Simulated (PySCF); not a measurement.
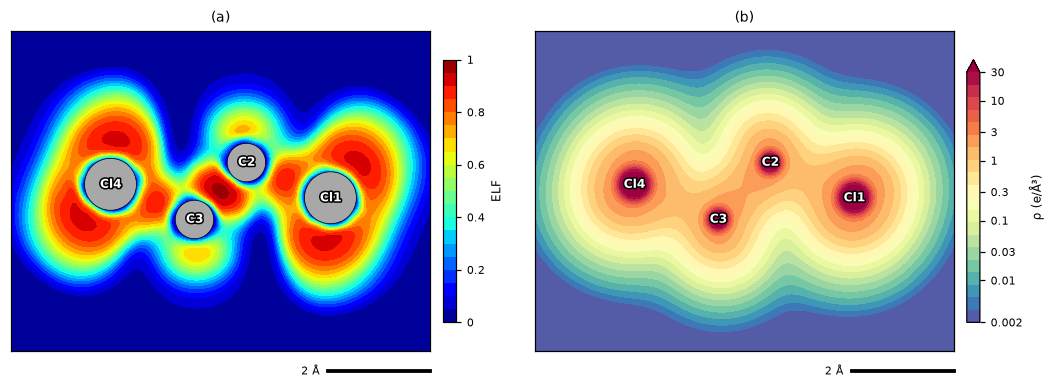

Figure 1: C2H4Cl2 (SMILES ClCCCl). (a) electron localisation function; (b) electron density on the plane of atoms C2, C3 and Cl4. Grey discs cover the atomic cores in the ELF map.

Geometry: PBE0-D3(BJ)/def2-SVP.

Computed with PBE0/pcSseg-1, SCF density, in a acetonitrile solvent model, non-relativistic (PySCF).

```yaml
atoms:
  - { symbol: Cl, position_ang: [-2.0491, -0.5830, -0.2575] }
  - { symbol: C, position_ang: [-0.6092, 0.4224, 0.0565] }
  - { symbol: C, position_ang: [0.6355, -0.4242, -0.0605] }
  - { symbol: Cl, position_ang: [2.0754, 0.5811, 0.2539] }
  - { symbol: H, position_ang: [-0.5997, 1.2417, -0.6747] }
  - { symbol: H, position_ang: [-0.7043, 0.8481, 1.0643] }
  - { symbol: H, position_ang: [0.6259, -1.2437, 0.6705] }
  - { symbol: H, position_ang: [0.7307, -0.8497, -1.0684] }
```

Describe what can be read from this map.

The section cuts through Cl and C sites. C–C (1.51 Å): the density is about 1.7 e/Å³ at the midpoint; the ELF peaks at about 0.95 between the atoms, as expected for a shared electron pair. C–Cl (1.78 Å): ρ is about 1.3 e/Å³ halfway; the ELF peaks at about 0.90 between the atoms, as expected for a covalent bond. The ELF also peaks beside Cl1 and Cl4, away from the bonds: lone-pair regions.

Time and hardware: the PBE0/pcSseg-1 NMR shielding run behind this (8 atoms in its input) needed 6.5 s of wall time on one thread of Arm Neoverse V2, with a peak memory of 0.49 GiB. The host was shared, so the time is rough.
